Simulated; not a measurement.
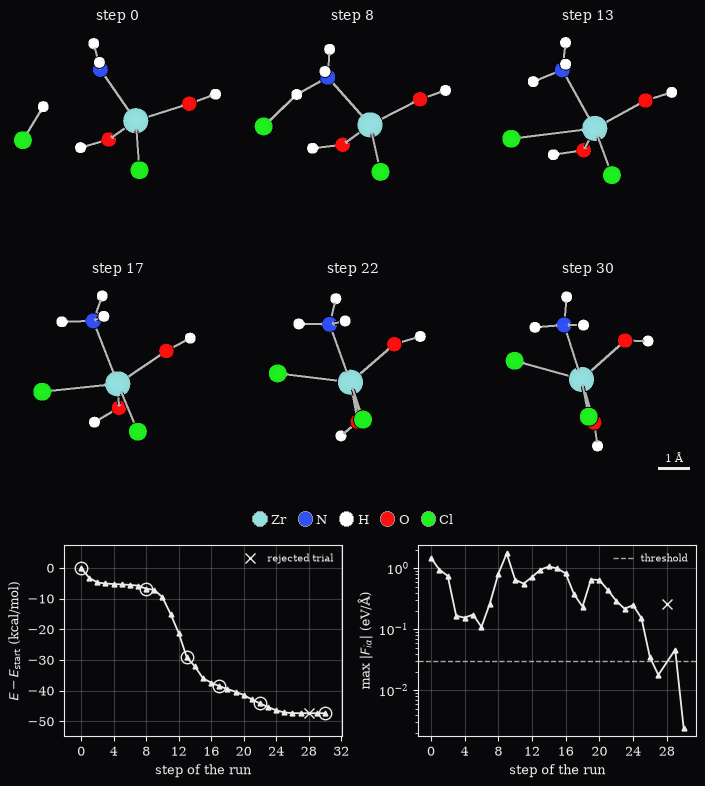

Frames of a relaxation of ZrNH5O2Cl2, marked on the history of the run. Style: ball-and-stick. Shown at a tilt.

The run was meant to prepare an end point of a later path (reaction) calculation, from a guessed geometry; whether the relaxed structure still is that end point isn't judged here.

Computed with RKS PBE0/def2-SVP. (no spin polarisation; force threshold 0.03 eV/Å; at most 50 steps)

### What happens along the run?

Over 29 accepted moves (30 points after the start) the energy falls by 47.3 kcal/mol. The largest force component goes from 1.5 to 0.0024 eV/Å. The line search rejected the trial step at point 28 of the run, counted from 0. The forces were under the threshold at step 27 (counted from 0), but the run went on from there. The atom that moves furthest after the best rigid fit is an H atom (2.16 Å). Largest moves by element: H 2.16 Å, Cl 1.71 Å, O 1.25 Å, Zr 0.87 Å, N 0.53 Å. Some distances before and after: Cl–H 1.340 → 3.047 Å, Cl–Zr 3.726 → 2.407 Å, H–N 2.245 → 1.020 Å, N–Zr 2.164 → 2.436 Å. New bonds form, among them: Cl–Zr (3.73 → 2.41 Å), H–N (2.25 → 1.02 Å). Bonds break, among them: Cl–H (1.34 → 3.05 Å). Among the angles between lasting bonds that change: N–Zr–O 107.1° → 178.9°, Zr–O–H 177.0° → 133.2°, Zr–O–H 129.5° → 172.8°. From step 0 to 8: an H atom moves most (0.72 Å), energy −6.74 kcal/mol. From step 8 to 13: a Cl atom moves most (0.58 Å), energy −22.4 kcal/mol. From step 13 to 17: an H atom moves most (0.70 Å), energy −9.37 kcal/mol. From step 17 to 22: a Cl atom moves most (0.93 Å), energy −5.62 kcal/mol. From step 22 to 30: an H atom moves most (0.72 Å), energy −3.20 kcal/mol.

```tsv
step	E − E(0), kcal/mol	largest force component, eV/Å	note
0	0.00	1.4810	
1	-3.21	0.9532	
2	-4.71	0.7490	
3	-5.05	0.1673	
4	-5.24	0.1551	
5	-5.37	0.1745	
6	-5.51	0.1095	
7	-5.76	0.2645	
8	-6.74	0.8075	
9	-7.16	1.7486	
10	-9.48	0.6519	
11	-14.96	0.5602	
12	-21.15	0.7187	
13	-29.14	0.9473	
14	-32.09	1.0702	
15	-35.97	0.9958	
16	-37.35	0.8236	
17	-38.51	0.3730	
18	-39.43	0.2360	
19	-40.35	0.6537	
21	-42.84	0.4407	
22	-44.13	0.2933	
23	-45.31	0.2165	
24	-46.39	0.2500	
25	-47.07	0.1519	
26	-47.30	0.0348	
27	-47.33	0.0179	
28	-47.31	0.2598	rejected
29	-47.33	0.0464	
30	-47.33	0.0024
```

Limits of the set-up: the start holds two separate molecules, 2.2 Å apart at their closest, whose relative position is a soft coordinate and is computed without a dispersion correction.

Run time: the PBE0/def2-SVP relaxation behind this (11 atoms in its input) took 4.8 min of wall time on 4 threads of AMD EPYC 7571, with a peak memory of 0.41 GiB. The command was `dft run input.yaml --threads 4 --pin off --max-ram 5120MiB --backend cpu --events-out ev --progress --plain --runs-dir out`. The host was shared with other jobs. The program was a development build.
